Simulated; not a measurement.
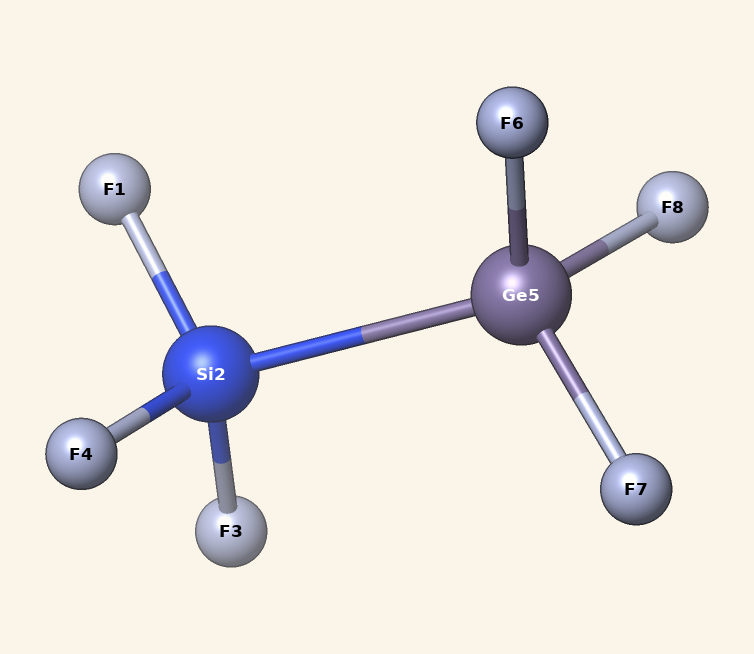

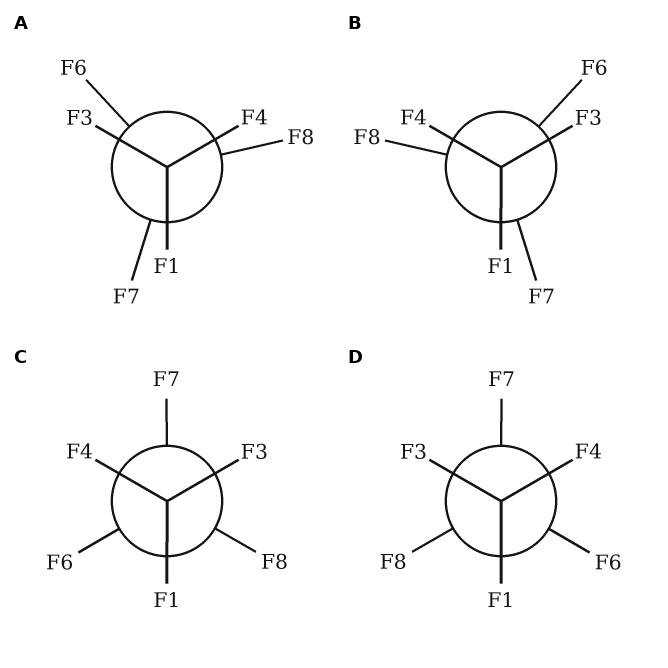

Depth is shown by fading: the farther an atom, the more it takes the colour of the background. Bonds that would overlap in a projection are set slightly apart. Computed geometry: PBE0-D4/def2-TZVP optimisation.

Which Newman projection shows the view along Si2–Ge5, with Si2 in front?

Answer. C. The torsion angle F1–Si2–Ge5–F6 is 60°, synclinal (gauche).

Time and hardware: a run of the PBE0-D4/def2-TZVP relaxation behind this (8 atoms in its input) needed 19 s of wall time on 8 threads of Arm Neoverse V2. The host was shared with other jobs. The program was a development build.
